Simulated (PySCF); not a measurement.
C₄H₁₀GeSi

Input

```
{"job": {"kind": "uv", "xc": "PBE0", "basis": "def2-SVPD", "nstates": 8, "ntriplets": 3}, "charge": 0, "multiplicity": 1}
C      2.462897    -0.711449    -0.151217
C      1.191444    -0.344991    -0.071034
Si    -0.244067    -1.434417     0.505984
C     -1.615859    -0.119034     0.664512
C     -1.462162     0.933072    -0.437581
Ge     0.456586     1.414954    -0.556155
H      2.792456    -1.702351     0.130140
H      3.238176    -0.043259    -0.499644
H      0.022069    -2.088626     1.790350
H     -0.583132    -2.418841    -0.531022
H     -1.521768     0.369649     1.637304
H     -2.615536    -0.555225     0.634160
H     -1.771146     0.503954    -1.394124
H     -2.113858     1.788845    -0.254490
H      0.898453     1.928000    -1.906860
H      0.857848     2.488663     0.428268
```

Run with:

```sh
OMP_NUM_THREADS=1 python probes_run.py task.json out
```

Geometry: GFN2-xTB.

Level of theory: PBE0/def2-SVPD, SCF density, gas phase (PySCF 2.14.0).

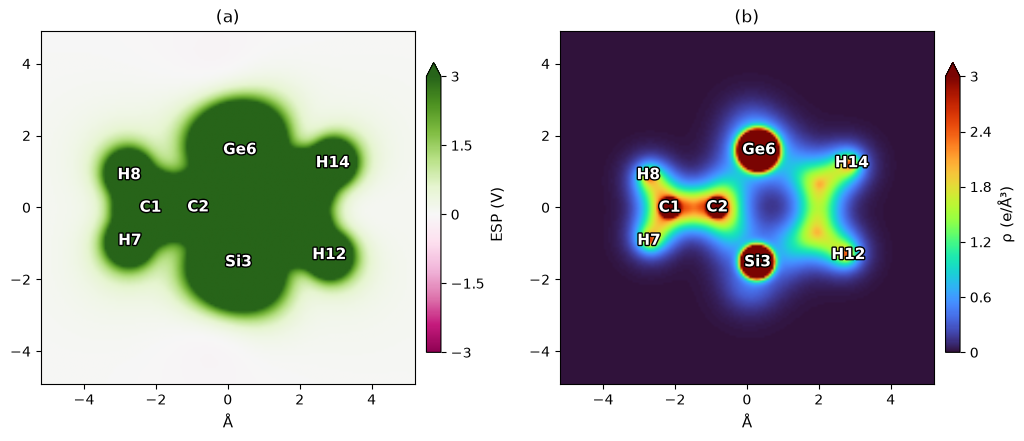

Figure 1. (a) molecular electrostatic potential; (b) total electron density on the plane of atoms C1, C2 and Si3.

Question: What does the map show?

Answer:
- The section cuts through C, Si, Ge and H sites.
- C–C (1.33 Å): ρ is about 2.3 e/Å³ halfway.
- C–Si (1.89 Å): ρ is about 0.92 e/Å³ halfway.
- C–Ge (1.97 Å): ρ at the midpoint is about 0.85 e/Å³.
- C–H (1.08 Å): ρ at the midpoint is about 2 e/Å³.
- The potential has no marked negative region in this plane.

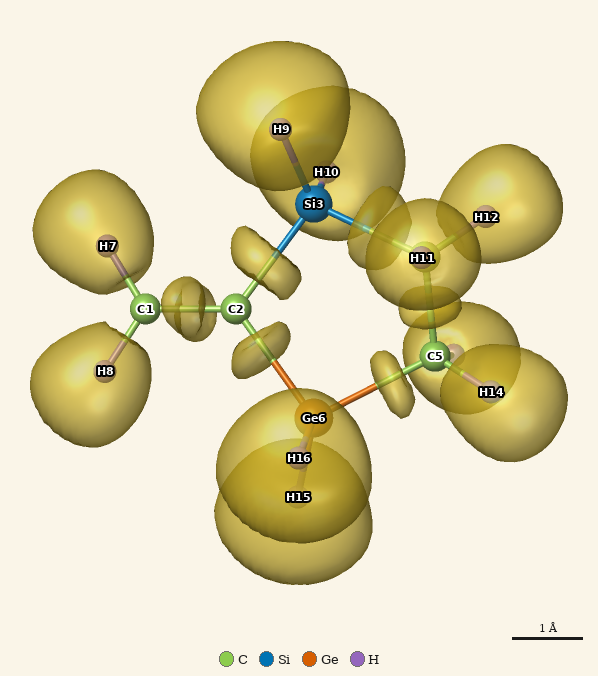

Figure 2. Isosurface of the electron localisation function at 0.8 (yellow), seen across its widest extent. Core shells and regions of very low density are left out.

Question: Describe the localisation domains.

Answer: The surface consists of two regions between bonded C–C atoms (shared pairs), two regions between bonded C–Si atoms (shared pairs), ten regions around hydrogen nuclei and two lobes of the valence shell of C pointing towards Ge (polar bonds).


C–C (1.33 Å): the ELF peaks at about 0.95 between the atoms: a short, multiple covalent bond. C–Si (1.89 Å): the ELF peaks at about 0.95 between the atoms, as expected for a shared electron pair.

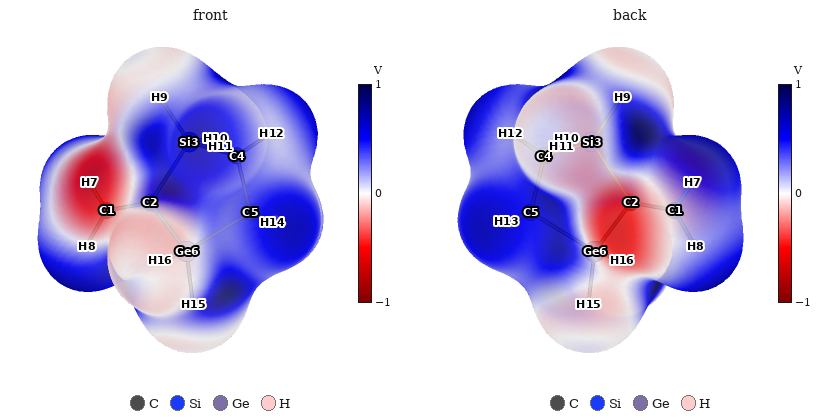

Figure 3. The molecular electrostatic potential painted on the density surface at 0.002 e/bohr³, seen from the front and from behind; the colour scale runs from red (negative) to blue (positive).

Question: Describe the electrostatic potential map.

Answer: The most negative region (about −0.6 V) lies over the π face of C1 and C2, the most positive (about +1.0 V) over Si3 and Ge6.

Question: What dipole moment does the calculation give?

Answer: Its dipole moment is 0.33 D.

Cost: the TDDFT PBE0/def2-SVPD run behind this (16 atoms in its input) took 1.9 min on one thread of Intel Xeon at 2.5 GHz, with a peak memory of 0.86 GiB. The host was shared with other jobs, which can slow a run.
